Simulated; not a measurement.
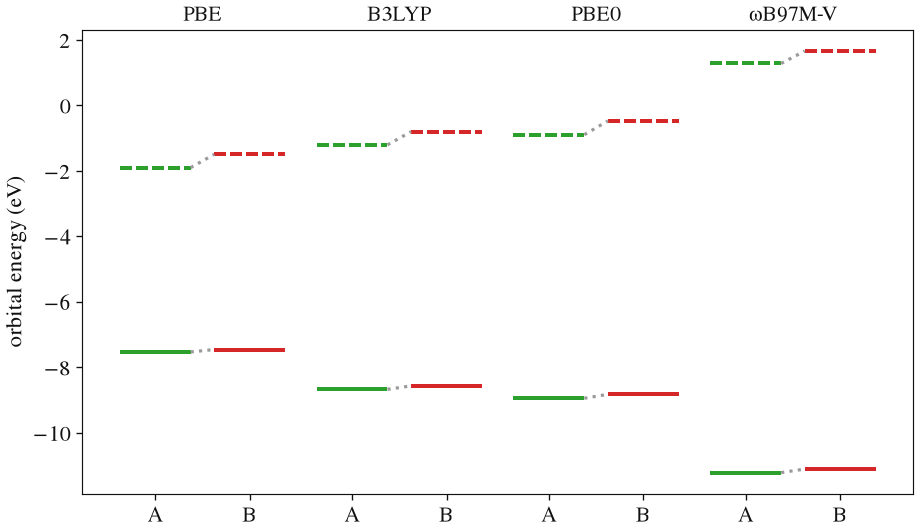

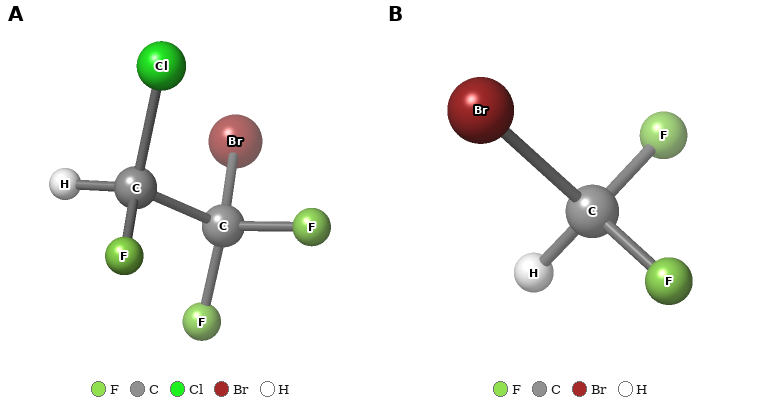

One change: A, C₂HBrClF₃ (SMILES F[C@@H](Cl)C(F)(F)Br), becomes B, CHBrF₂ (SMILES FC(F)Br). CHClF (bound through C) on C is replaced by H. HOMO (solid) and LUMO (dashed) computed in def2-TZVPP at PBE0-D4/def2-TZVP geometries, both minima by their frequencies, gas phase. Empty levels above zero depend strongly on the basis.

### What does the change do to HOMO and LUMO?

PBE: the HOMO rises by 0.07 eV, the LUMO rises by 0.41 eV, and the separation goes from 5.63 to 5.96 eV. B3LYP: the HOMO rises by 0.11 eV, the LUMO rises by 0.40 eV, and the separation goes from 7.47 to 7.77 eV. PBE0: the HOMO rises by 0.12 eV, the LUMO rises by 0.42 eV, and the separation goes from 8.05 to 8.35 eV. ωB97M-V: the HOMO rises by 0.11 eV, the LUMO rises by 0.38 eV, and the separation goes from 12.50 to 12.77 eV.

### Do the functionals agree on the effect?

They agree on the direction for both levels; the HOMO shift lies between 0.07 and 0.12 eV and the LUMO shift between 0.38 and 0.42 eV, while the separations themselves differ by up to 6.9 eV between functionals.

Known limits of this run: one conformer of each flexible molecule.
